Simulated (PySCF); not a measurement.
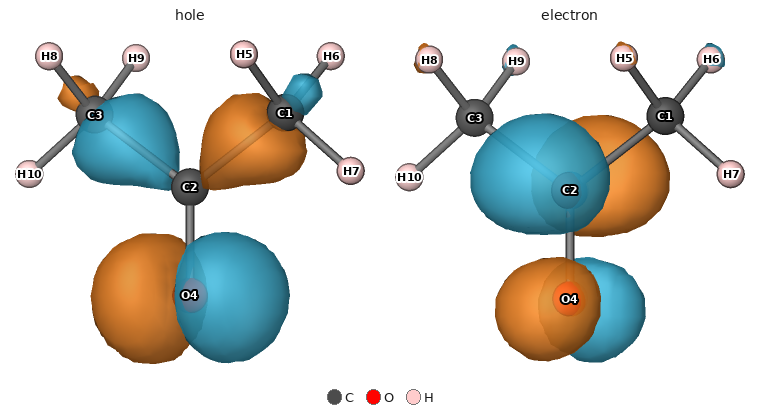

Figure. C3H6O, SMILES `CC(C)=O`. Leading natural transition orbital pair of T₁ (full linear response triplet states); the surfaces enclose about 70 % of each orbital's density.

PySCF calculation, CAM-B3LYP/cc-pVDZ, gas phase; geometry: GFN2-xTB. No frequency check shows the geometry to be a minimum. Without diffuse functions Rydberg states are missing, so the states' numbers hold for this basis only.

Coordinates in Å:

```
C1       1.2678    0.6204   -0.0001
C2       0.0001   -0.1982    0.0000
C3      -1.2686    0.6190    0.0002
O4       0.0011   -1.4017   -0.0001
H5       1.2941    1.2590    0.8800
H6       1.2932    1.2597   -0.8802
H7       2.1366   -0.0322    0.0006
H8      -1.2961    1.2569    0.8803
H9      -1.2956    1.2576   -0.8799
H10     -2.1367   -0.0346   -0.0006
```

Characterise the state.

Answer. 3.85 eV (322 nm), spin-forbidden from the singlet ground state, n → π*; the leading pair carries 100 %; hole on O4 (66 %), C2 (11 %) and C1 and C3 (9 % each), electron on C2 (43 %), O4 (34 %) and C1 and C3 (6 % each); their centroids lie 0.5 Å apart. In canonical orbitals it is mainly HOMO → LUMO (98 %). The HOMO–LUMO gap is 9.66 eV.

The PySCF run took 3.9 min on 1 thread of Intel(R) Xeon(R) Platinum 8259CL CPU @ 2.50GHz (Skylake/Cascade Lake) (shared host), peak memory 0.6 GiB.
